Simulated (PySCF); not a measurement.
## NMR shielding calculation, with input and output: C₂H₇Ga

- system: C₂H₇Ga
- method: GIAO PBE0/pcSseg-2 NMR shielding, non-relativistic, gas phase (PySCF 2.14.0)

The geometry comes from this level: PBE0-D3(BJ)/def2-TZVPD. Figures and captions count atoms from 1; the log counts them from 0 in places.

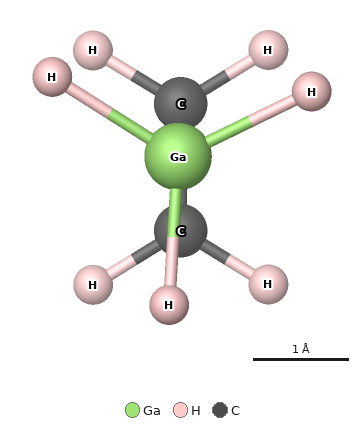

The structure as given in the input (ball-and-stick view, seen at an oblique angle). Sticks mark near contacts. Bond lengths as drawn: C–C 1.34 Å, C–H 1.08 Å and Ga–H 1.57 to 1.58 Å.

**The input**
```
{"job": {"kind": "nmr", "xc": "PBE0", "basis": "pcSseg-2"}, "charge": 0, "multiplicity": 1, "parts": [{"atoms": "0-3", "charge": 0, "multiplicity": 1}, {"atoms": "4-9", "charge": 0, "multiplicity": 1}]}
Ga    -0.117267    -0.346115     0.153317
H     -1.661989    -0.496155    -0.122248
H      0.829660    -0.100778    -1.077441
H      0.346594     0.014984     1.611059
C     -0.390582    -2.895801     0.270252
C      0.922102    -2.686539     0.420190
H     -1.061158    -2.928926     1.121437
H     -0.827660    -3.086701    -0.703296
H      1.363580    -2.538840     1.398782
H      1.596326    -2.698122    -0.428220
```

The first line tells a small driver script what to run in PySCF; the rest is the geometry in Å.

Hardware: 1 CPU thread, shared host.

Run as:
```bash
OMP_NUM_THREADS=1 python <driver script> task.json out
```

**Output**
```
coarse grid: 35080 points
cycle   1  E = -2004.8645892634  dE = -6.168e-01  |g| = 1.085e+00  |ddm| = 1.989e+00
cycle   2  E = -2004.8056538808  dE =  5.894e-02  |g| = 1.416e+00  |ddm| = 5.829e-01
cycle   3  E = -2004.9294318649  dE = -1.238e-01  |g| = 1.001e-01  |ddm| = 3.644e-01
cycle   4  E = -2004.9301387404  dE = -7.069e-04  |g| = 1.890e-02  |ddm| = 4.013e-02
cycle   5  E = -2004.9302160886  dE = -7.735e-05  |g| = 4.150e-03  |ddm| = 1.347e-02
cycle   6  E = -2004.9302211013  dE = -5.013e-06  |g| = 6.579e-04  |ddm| = 3.502e-03
final grid: 73312 points
cycle   7  E = -2004.9301946942  dE = -8.573e-08  |g| = 7.027e-04  |ddm| = 2.529e-03
cycle   8  E = -2004.9301946474  dE =  4.682e-08  |g| = 9.393e-04  |ddm| = 9.939e-04
cycle   9  E = -2004.9301948295  dE = -1.821e-07  |g| = 1.276e-04  |ddm| = 4.875e-04
cycle  10  E = -2004.9301948318  dE = -2.341e-09  |g| = 2.488e-05  |ddm| = 7.018e-05
cycle  11  E = -2004.9301948319  dE = -1.291e-10  |g| = 3.431e-06  |ddm| = 1.594e-05
converged SCF energy = -2004.9301948319

GIAO shielding tensors (ppm)
atom      isotropic    diamagn.    paramagn.     s11        s22        s33       span
  0 Ga    1571.214    2643.210   -1071.996   1454.806   1587.801   1671.035    216.229
  1 H       27.017      31.639      -4.622     21.054     24.033     35.965     14.911
  2 H       27.332      31.780      -4.448     20.761     23.593     37.641     16.879
  3 H       27.370      31.672      -4.303     20.718     23.578     37.813     17.096
  4 C       55.589     251.989    -196.400    -59.895     52.431    174.231    234.126
  5 C       60.468     251.617    -191.149    -55.458     62.178    174.685    230.143
  6 H       25.635      29.840      -4.205     21.355     25.656     29.894      8.538
  7 H       25.637      30.103      -4.466     21.403     25.781     29.729      8.326
  8 H       25.495      30.104      -4.610     21.762     25.281     29.441      7.678
  9 H       25.552      30.329      -4.777     21.801     25.513     29.343      7.542

== part 1 alone, relaxed ==
coarse grid: 14832 points
cycle   1  E = -1926.3421050893  dE = -7.212e-01  |g| = 1.078e+00  |ddm| = 1.312e+00
cycle   2  E = -1926.2808929549  dE =  6.121e-02  |g| = 1.426e+00  |ddm| = 5.736e-01
cycle   3  E = -1926.4010517355  dE = -1.202e-01  |g| = 8.184e-02  |ddm| = 3.561e-01
cycle   4  E = -1926.4014491663  dE = -3.974e-04  |g| = 3.680e-03  |ddm| = 2.053e-02
cycle   5  E = -1926.4014522507  dE = -3.084e-06  |g| = 1.629e-03  |ddm| = 4.613e-03
final grid: 29408 points
cycle   6  E = -1926.4014548259  dE =  2.182e-07  |g| = 2.851e-03  |ddm| = 1.841e-03
cycle   7  E = -1926.4014540737  dE =  7.521e-07  |g| = 4.641e-03  |ddm| = 1.917e-03
cycle   8  E = -1926.4014553828  dE = -1.309e-06  |g| = 1.056e-04  |ddm| = 1.049e-03
cycle   9  E = -1926.4014553845  dE = -1.679e-09  |g| = 7.098e-07  |ddm| = 7.600e-05
cycle  10  E = -1926.4014553845  dE = -1.251e-11  |g| = 6.496e-08  |ddm| = 1.260e-06
converged SCF energy = -1926.4014553845

GIAO shielding tensors (ppm)
atom      isotropic    diamagn.    paramagn.     s11        s22        s33       span
  0 Ga    1153.625    2637.070   -1483.445    967.338    967.482   1526.055    558.717
  1 H       24.934      27.483      -2.549     19.890     22.163     32.749     12.859
  2 H       24.936      27.487      -2.551     19.890     22.163     32.754     12.864
  3 H       24.935      27.484      -2.550     19.890     22.163     32.751     12.860

== part 2 alone, relaxed ==
coarse grid: 4656 points
cycle   1  E = -78.4911884839  dE =  1.280e-02  |g| = 2.829e-01  |ddm| = 1.474e+00
cycle   2  E = -78.4897543954  dE =  1.434e-03  |g| = 2.939e-01  |ddm| = 3.604e-01
cycle   3  E = -78.5126820605  dE = -2.293e-02  |g| = 5.466e-03  |ddm| = 1.831e-01
cycle   4  E = -78.5126913590  dE = -9.298e-06  |g| = 4.760e-04  |ddm| = 6.147e-03
final grid: 43904 points
cycle   5  E = -78.5135763475  dE = -4.261e-05  |g| = 4.515e-03  |ddm| = 2.426e-02
cycle   6  E = -78.5135760375  dE =  3.100e-07  |g| = 4.649e-03  |ddm| = 5.109e-03
cycle   7  E = -78.5135816651  dE = -5.628e-06  |g| = 8.566e-05  |ddm| = 2.894e-03
cycle   8  E = -78.5135816664  dE = -1.373e-09  |g| = 2.460e-05  |ddm| = 6.457e-05
cycle   9  E = -78.5135816665  dE = -7.894e-11  |g| = 1.219e-05  |ddm| = 1.886e-05
converged SCF energy = -78.5135816665

GIAO shielding tensors (ppm)
atom      isotropic    diamagn.    paramagn.     s11        s22        s33       span
  0 C       51.126     252.421    -201.295    -76.763     60.412    169.730    246.493
  1 C       51.128     252.423    -201.295    -76.762     60.416    169.729    246.491
  2 H       25.677      30.887      -5.209     22.740     25.609     28.683      5.943
  3 H       25.677      30.887      -5.210     22.740     25.608     28.684      5.944
  4 H       25.677      30.888      -5.211     22.740     25.609     28.683      5.944
  5 H       25.677      30.889      -5.211     22.740     25.609     28.684      5.945
```

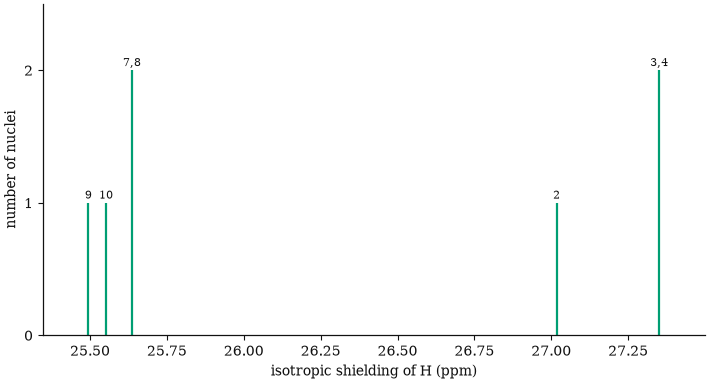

Isotropic shieldings of the hydrogen nuclei in this fixed geometry, labelled by atom number; shielding grows to the right, so chemical shift grows to the left. The least shielded is H9 (25.5 ppm), the most shielded H4 (27.4 ppm).

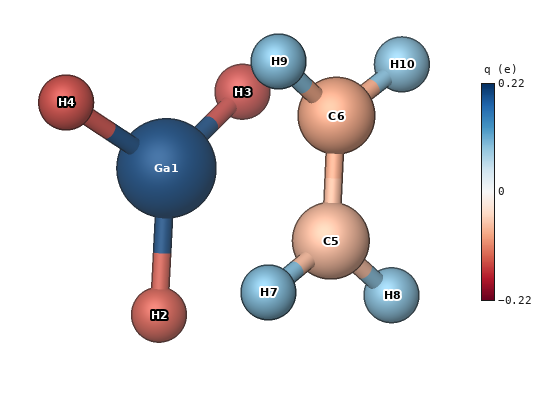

Mulliken charges, as the colour of each atom (ball-and-stick view, seen at a tilt; atoms are numbered from 1 in the order of the input). By element: Ga +0.21, H −0.15 to +0.10 and C −0.08 to −0.07 e.

**Key numbers**

| quantity | value |
| --- | --- |
| outcome | converged |
| total energy | −2004.930195 hartree |
| HOMO | −8.02 eV |
| LUMO | −1.06 eV |
| dipole moment | 2.49 D |
| isotropic shielding, Ga | 1571.2 ppm |
| isotropic shielding, H | 25.5 to 27.4 ppm |
| isotropic shielding, C | 55.6 to 60.5 ppm |
| wall time | 24 s |
| peak memory | 1 GiB |

Spin–orbit coupling is left out, which matters for the heavy atoms.

Hardware used: one thread of Intel Xeon 6975P-C. The machine was shared with other jobs.
